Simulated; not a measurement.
glassy B2O3: Lowdin charge (valence less population).

Computed with an electronic-structure code: Kohn-Sham DFT, PBE, PAW (set soft_2), plane waves. Run with cutoff 420 eV, 1×1×1 k-mesh, Gaussian occupations, smearing width 0.05 eV, threads 4, repeats 1×1×1. One k-point samples the zone, so gaps and level spacings can miss the band edges. The program's warnings: xc potential rough in thin density. Only the Γ point is sampled, in a cell whose shortest periodic width is 14 Å.

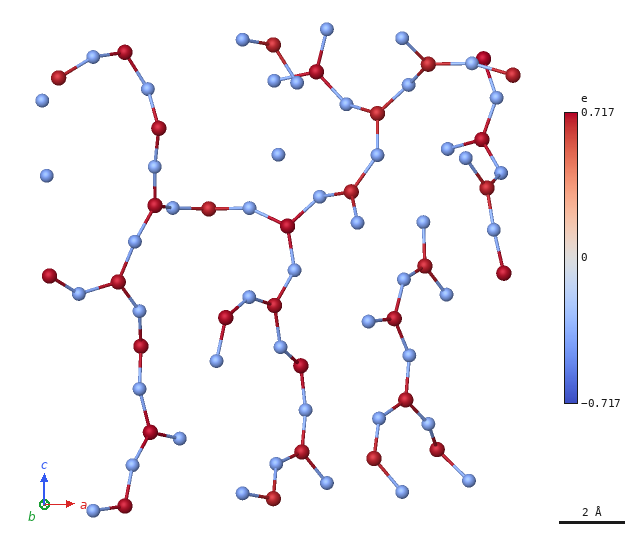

Atoms coloured by Lowdin charge (valence less population). Drawn is a slice 4 Å thick, seen along the normal of the ac plane. Bonds to atoms that aren't drawn are left out.

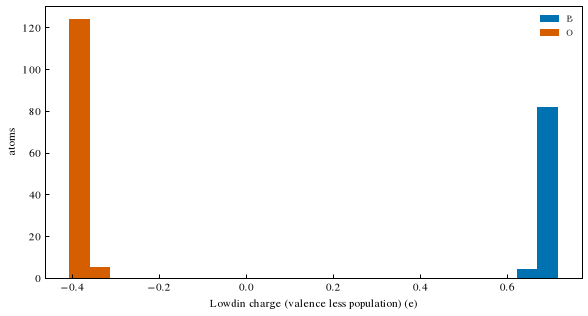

Lowdin charge (valence less population) as a stacked histogram.

What does this show?

Of the Lowdin charge (valence less population) by atom, the largest in size is 0.717 e, on B13; means by element: B 0.689, O -0.381. Electrons move towards the most electronegative element, O, which turns negative.

Wall times in the study that this comes from, which may hold more runs than are used here (PBE, B2O3, 215 atoms, k-mesh 1×1×1, cutoff 420 eV), all on 4 threads of Intel Xeon Platinum 8488C (Sapphire Rapids), shared host:

| run | runs | wall time |
| --- | --- | --- |
| SCF and DOS | 2 | 2.5 to 2.6 min each |
| relaxation of atoms | 1 | 31 min |

[Hosts, paths, dates, database ids (printed as entryN), source tags and the programs' standing remarks are cut or masked in the printed files.]
